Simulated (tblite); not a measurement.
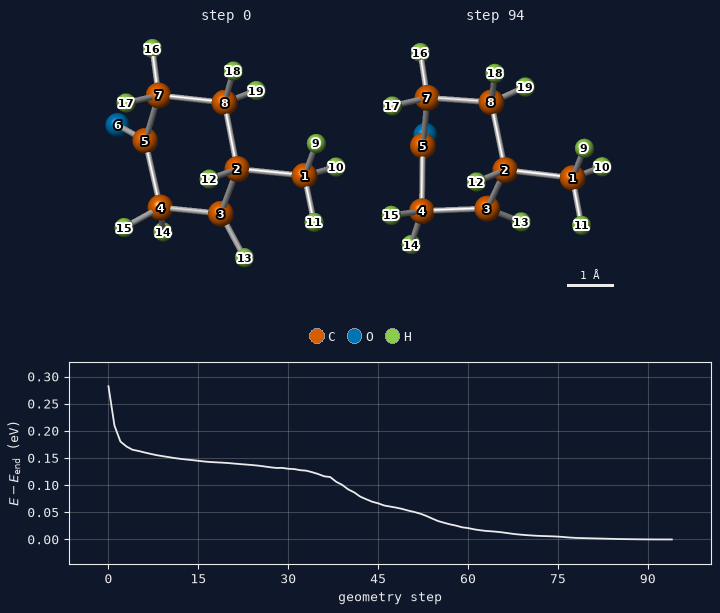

First and last geometry of a relaxation of C7H11O (multiplicity 2), with the history of the run. A ball-and-stick model, seen at a tilt.

Method: tblite 0.8.0, GFN2-xTB geometry optimisation, gas phase. 

### What do the curves and the structures tell?

It converged. H13 moves most after the best rigid fit: 1.11 Å. By element the largest moves are H 1.11 Å, O 0.90 Å, C 0.31 Å. Among the contacts that change: C2–C3 1.515 → 1.484 Å, C3–C4 1.490 → 1.468 Å, C4–H14 1.106 → 1.087 Å, C2–H12 1.084 → 1.099 Å. Among the angles between lasting bonds that change: C3–C4–C5 111.4° → 92.4°, C3–C4–H14 108.6° → 114.0°, C4–C5–C7 116.5° → 112.2°. Among other motions, torsion angles change about C4–C5 by about 40°, C5–C7 by about 25°. The energy falls by 0.282 eV in 94 geometry steps.

Cost: the GFN2-xTB geometry optimisation behind this (19 atoms in its input) needed 1.6 s of wall time on one thread of Intel Xeon at 2.7 GHz, with a peak memory of 0.18 GiB. The host was shared with other jobs.
